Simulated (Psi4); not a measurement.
# U-r2SCAN/def2-SVPD run of CH5BN (SMILES B[N]C)

Aim: the vertical ionisation energy of CH5BN at U-r2SCAN/def2-SVPD, from 2 runs. 

The results are computed with Psi4 1.11.

2 further runs of the same task are left out: 2 set aside as unsound or not needed. Runs told in other sessions of the task aren't counted.

## 1. The structure to begin with

CH5BN has 8 atoms, charge 0, and is taken as a doublet. SMILES: `B[N]C`. Geometry: relaxed at PBE0-D4/def2-TZVP.

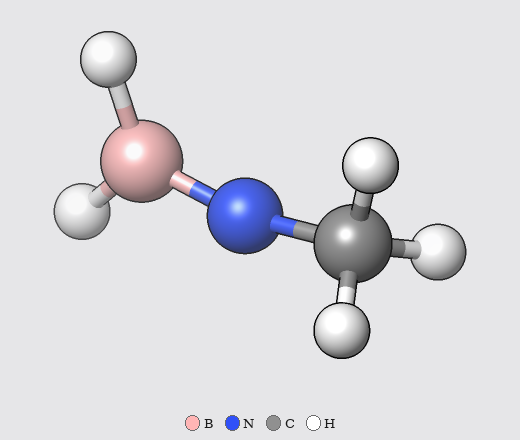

The structure, seen from a chosen angle (boron pink, nitrogen blue, carbon grey, hydrogen white).

## 2. Energy and forces at U-r2SCAN/def2-SVPD

job.dat reads:

```
memory 2.2 GB

molecule {
  0 2
  B
  N 1 R2
  C 2 R3 1 A3
  H 1 R4 2 A4 3 D4
  H 1 R5 4 A5 2 D5
  H 3 R6 2 A6 1 D6
  H 3 R7 6 A7 2 D7
  H 3 R8 7 A8 6 D8

  R2 = 1.332179
  R3 = 1.38977
  A3 = 164.57208
  R4 = 1.20999
  A4 = 118.68565
  D4 = 0.2536
  R5 = 1.203456
  A5 = 120.25709
  D5 = -179.9902
  R6 = 1.095557
  A6 = 112.16523
  D6 = -118.63753
  R7 = 1.095506
  A7 = 109.23966
  D7 = 125.02563
  R8 = 1.101909
  A8 = 107.02394
  D8 = -115.53757
  units angstrom
  symmetry c1
}

set reference uks
set puream true
set e_convergence 1e-09
set d_convergence 1e-08
set scf_type pk
set dft_radial_points 99
set dft_spherical_points 590
set maxiter 100

energy_value, wavefunction = gradient("r2scan/def2-SVPD", return_wfn=True)
```

Launch:

```sh
$ psi4 -n 1 job.dat job.out
```

job.out:

```text
[...]
  Running in c1 symmetry.
[...]
  Nuclear repulsion =   63.858630363550844
[...]
  Multiplicity = 2
[...]
  Nalpha       = 12
  Nbeta        = 11
[...]
    Number of basis functions: 100
[...]
   @UKS iter   1:  -120.25822681165903   -3.51570e-01   6.65838e-03 DIIS/ADIIS
[...]
   @UKS iter  14:  -120.50848759119663   -8.42704e-12   3.82341e-09 DIIS
[...]
   @S^2 Observed:                7.619719603E-01
[...]
    Orbital Energies [Eh]
    ---------------------
    Alpha Occupied:
       1A    -14.199914     2A    -10.101971     3A     -6.620741
       4A     -0.860903     5A     -0.652302     6A     -0.488951
       7A     -0.441048     8A     -0.427005     9A     -0.383436
      10A     -0.340710    11A     -0.258388    12A     -0.223426
    Alpha Virtual:
      13A     -0.004952    14A      0.030822    15A      0.074256
      16A      0.101852    17A      0.104850    18A      0.121587
      19A      0.131566    20A      0.147481    21A      0.148321
      22A      0.159645    23A      0.175810    24A      0.198323
      25A      0.214749    26A      0.228014    27A      0.248339
[...]
  @UKS Final Energy:  -120.50848759119663
   => Energetics <=
    Nuclear Repulsion Energy =             63.8586303635508443
    One-Electron Energy =                -287.2642576386906512
    Two-Electron Energy =                 121.0152148647162278
    DFT Exchange-Correlation Energy =     -18.1180751807730438
    Empirical Dispersion Energy =           0.0000000000000000
    VV10 Nonlocal Energy =                  0.0000000000000000
    Total Energy =                       -120.5084875911966265
  UHF NO Occupations:
  HONO-2 :   10  A 1.9982741
  HONO-1 :   11  A 1.9977998
[...]
 Multipole Moments:
 ------------------------------------------------------------------------------------
     Multipole            Electronic (a.u.)      Nuclear  (a.u.)        Total (a.u.)
 ------------------------------------------------------------------------------------
 L = 1.  Multiply by 2.5417464519 to convert [e a0] to [Debye]
 Dipole X            :          0.0009023           -0.0008773            0.0000250
 Dipole Y            :          0.7056785           -0.9056601           -0.1999816
 Dipole Z            :         -1.4315012            2.2256113            0.7941101
 Magnitude           :                                                    0.8189038
[...]
  -Total Gradient:
     Atom            X                  Y                   Z
    ------   -----------------  -----------------  -----------------
       1        0.000003547061    -0.000831629628    -0.001350021478
       2       -0.000028449799     0.000057693738    -0.000913629475
       3        0.000039823026    -0.001205438331     0.002507813046
       4        0.000018643813     0.003800397833     0.002930492696
       5       -0.000013537866    -0.003647262337     0.003246430154
       6        0.004259623257    -0.001551489331    -0.002901966548
       7       -0.004311283528    -0.001526997741    -0.002892006456
       8        0.000031611796     0.004922342818    -0.000773085536
[...]
```

Wall time 92 s (1 thread of Intel Xeon Platinum 8488C (Sapphire Rapids), shared host); peak memory 1.2 GiB.

## 3. The singlet cation at the same level

input.dat reads:

```
memory 2.2 GB

molecule {
  1 1
  B     -0.373900     1.096100    -0.965000
  N      0.058500     0.275600    -0.008700
  C      0.339600    -0.835900     0.776800
  H     -1.007800     0.632300    -1.885400
  H     -0.143000     2.276400    -0.921600
  H     -0.096400    -0.755000     1.778600
  H      1.416200    -1.018200     0.865300
  H     -0.101000    -1.728600     0.304400
  symmetry c1
  no_reorient
  no_com
}

set {
  basis                def2-SVPD
  puream               true
  e_convergence        1e-09
  d_convergence        1e-08
  scf_type             pk
  dft_radial_points    99
  dft_spherical_points 590
}

E, wfn = gradient("r2scan", return_wfn=True)
```

Launch:

```sh
$ psi4 input.dat output.dat -n 1
```

output.dat:

```text
[...]
  Running in c1 symmetry.
[...]
  Nuclear repulsion =   63.858645311702894
[...]
  Multiplicity = 1
[...]
  Nalpha       = 11
  Nbeta        = 11
[...]
    Number of basis functions: 100
[...]
   @RKS iter   1:  -120.06159818603207   -1.54940e-01   4.45221e-03 DIIS/ADIIS
[...]
   @RKS iter  12:  -120.16501397045235   -1.57740e-12   2.21648e-09 DIIS
[...]
    Orbital Energies [Eh]
    ---------------------
    Doubly Occupied:
       1A    -14.522703     2A    -10.344319     3A     -6.904056
       4A     -1.125449     5A     -0.911471     6A     -0.746666
       7A     -0.680905     8A     -0.665445     9A     -0.648732
      10A     -0.595207    11A     -0.517823
[...]
  @RKS Final Energy:  -120.16501397045235
   => Energetics <=
    Nuclear Repulsion Energy =             63.8586453117028938
    One-Electron Energy =                -281.1182794107083964
    Two-Electron Energy =                 114.8328175724580689
    DFT Exchange-Correlation Energy =     -17.7381974439049266
    Empirical Dispersion Energy =           0.0000000000000000
    VV10 Nonlocal Energy =                  0.0000000000000000
    Total Energy =                       -120.1650139704523497
[...]
 Multipole Moments:
 ------------------------------------------------------------------------------------
     Multipole            Electronic (a.u.)      Nuclear  (a.u.)        Total (a.u.)
 ------------------------------------------------------------------------------------
 L = 1.  Multiply by 2.5417464519 to convert [e a0] to [Debye]
 Dipole X            :         -1.3109128            1.2200072           -0.0909056
 Dipole Y            :         -3.3670310            3.4037747            0.0367437
 Dipole Z            :         -0.0564363           -0.1583590           -0.2147954
 Magnitude           :                                                    0.2361165
[...]
  -Total Gradient:
     Atom            X                  Y                   Z
    ------   -----------------  -----------------  -----------------
       1       -0.024608772650     0.012627918401    -0.044582797624
       2        0.027141852282     0.024009897884     0.038259885718
       3       -0.017509800043    -0.042949075850    -0.016590847726
       4        0.003999149549     0.004332043453     0.005377302380
       5        0.000427915086    -0.009715760880     0.003525420993
       6        0.009975887845     0.001837730316    -0.003770248176
       7       -0.007141656469     0.004779790499     0.006542415585
       8        0.007632115439     0.005177276673     0.011072239314
[...]
```

It took 56 s on 1 thread of Intel Xeon Platinum 8488C (Sapphire Rapids), shared host; peak memory 1.2 GiB.

## 4. Summary of results

Level: U-r2SCAN/def2-SVPD.

| quantity | value |
| --- | --- |
| doublet CH5BN: total energy | -120.50849 Eh |
| doublet CH5BN: dipole moment | 2.08 D |
| doublet CH5BN: HOMO energy (highest over α and β) | -6.08 eV |
| doublet CH5BN: LUMO energy (lowest over α and β) | -3.38 eV |
| doublet CH5BN: ⟨S²⟩ | 0.762 |
| doublet CH5BN: largest force on an atom | 0.278 eV/Å |
| singlet cation: total energy | -120.16501 Eh |
| singlet cation: HOMO energy | -14.09 eV |
| singlet cation: LUMO energy | -12.45 eV |
| singlet cation: HOMO–LUMO gap | 1.64 eV |
| singlet cation: largest force on an atom | 2.710 eV/Å |
| vertical ionisation energy (to the singlet cation) | 9.346 eV |

Removing an electron at fixed nuclei costs 9.35 eV (216 kcal/mol). The largest force (doublet CH5BN) is 0.28 eV/Å: the shape isn't a stationary point for this species at this level. Only the singlet of the ionised species was computed; a triplet could lie lower.
